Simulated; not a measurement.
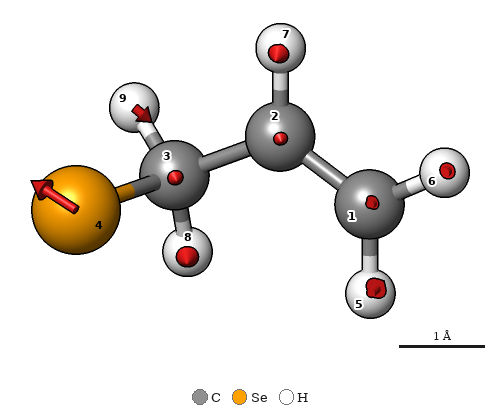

This is a relaxation of C3H5Se (multiplicity 2). The starting structure is drawn; red arrows show the displacements, magnified 2 times. The two geometries are superimposed by the best rigid fit.

A ball-and-stick model, seen at a tilt.

The start comes from PBE-D4/def2-SVP.

All numbers below come from UKS PBE0-D4/def2-TZVP.

Input
```yaml
crystal:
  periodic: [false, false, false]
  atoms:
    - {symbol: C, position_ang: [0.421542, 1.255744, -0.488299]}
    - {symbol: C, position_ang: [0.011061, 0.357465, 0.435884]}
    - {symbol: C, position_ang: [-0.527985, -0.997702, 0.102586]}
    - {symbol: Se, position_ang: [1.091089, -2.114926, 0.277064]}
    - {symbol: H, position_ang: [0.342441, 1.042926, -1.567024]}
    - {symbol: H, position_ang: [0.838797, 2.230686, -0.193896]}
    - {symbol: H, position_ang: [0.125626, 0.587632, 1.509218]}
    - {symbol: H, position_ang: [-0.931396, -1.060201, -0.925917]}
    - {symbol: H, position_ang: [-1.282575, -1.348023, 0.833384]}
basis:
  gaussian: {orbitals: def2-TZVP}
magnetization: {spin_polarized: true, initial_magnetization: 1}
hamiltonian: {xc: pbe0, dispersion: d4}
relax: {f_tol: 0.005, max_steps: 150}
```

Q: Which element moves most?

A: Selenium: up to 0.36 Å, against 0.20 Å for hydrogen.

Q: Describe the change and its energy.

A: Se4 moves most after the best rigid fit: 0.36 Å. Largest moves by element: Se 0.36 Å, H 0.20 Å, C 0.10 Å. Some distances before and after: C1–C2 1.353 → 1.327 Å, C3–Se4 1.975 → 1.953 Å, C1–H6 1.101 → 1.083 Å, C3–H8 1.107 → 1.090 Å. Bond angles that change, for instance: C2–C3–Se4 101.4° → 110.7°, Se4–C3–H9 108.7° → 103.9°. Over 13 accepted moves (15 points after the start) the energy falls by 5.40 kJ/mol. The largest force component goes from 0.65 to 0.0023 eV/Å. The line search rejected the trial steps at points 9, 11 of the run, counted from 0.

Cost: a run of the PBE0-D4/def2-TZVP relaxation behind this (9 atoms in its input) took 2.4 min on 4 threads of Arm Neoverse V1. Launch command: `dft run in.yaml --threads 4 --pin off --events-out ev --progress --plain --max-ram 10444MiB`. The host was shared with other jobs. The program was a development build.
